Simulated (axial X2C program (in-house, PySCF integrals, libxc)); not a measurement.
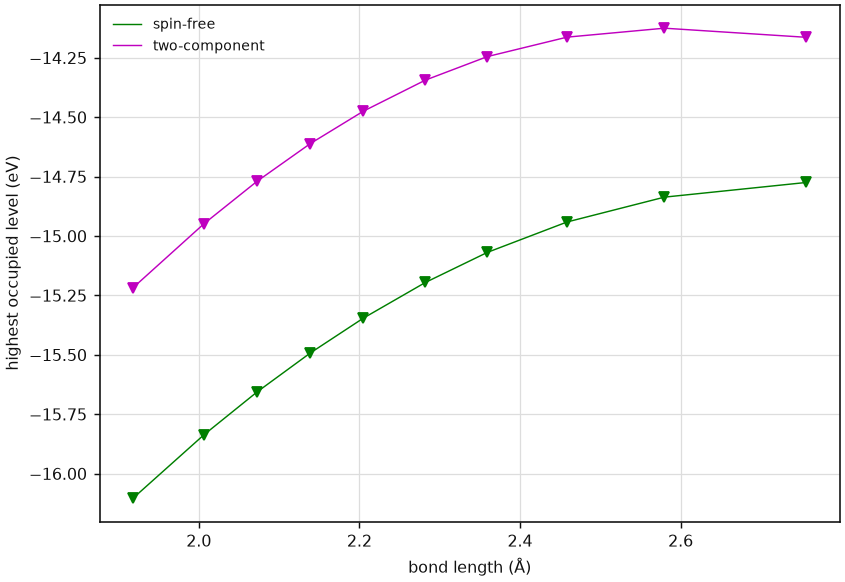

Highest occupied level of AtBe⁺ without and with spin-orbit coupling, each for the lowest determinant of its search. Two-component run: Diatomic molecule, all-electron two-component X2C with atomic mean field, collinear spin, one determinant with the occupation by ω held, closed shells restricted. Computed with an in-house axial X2C program; basis dyall-cv3z; with the Gaunt term; method HF; charged fragment Be+; Ω = 0. The other run uses one-electron spin-free X2C with complex orbitals, without the two-electron relativistic terms, so the difference isn't spin-orbit coupling alone; closed shells. Straight lines join the computed points.

Q: Order the curves at 2.01 Å, where they differ most.

A: spin-free −15.84, two-component −14.95 eV, from lowest to highest.

Q: Give the values at the computed points.

A: In eV:
```csv
bond length (Å),spin-free,two-component
1.92,−16.10,−15.22
2.01,−15.84,−14.95
2.07,−15.66,−14.77
2.14,−15.49,−14.61
2.21,−15.35,−14.47
2.28,−15.20,−14.34
2.36,−15.07,−14.24
2.46,−14.94,−14.16
2.58,−14.84,−14.13
2.76,−14.77,−14.16
```

Of two timed runs behind this (inputs of 2 atoms), the shorter took 3.5 s of wall time and the longer 7.1 s, on one thread of Arm Neoverse V1. The hosts were shared with other jobs.
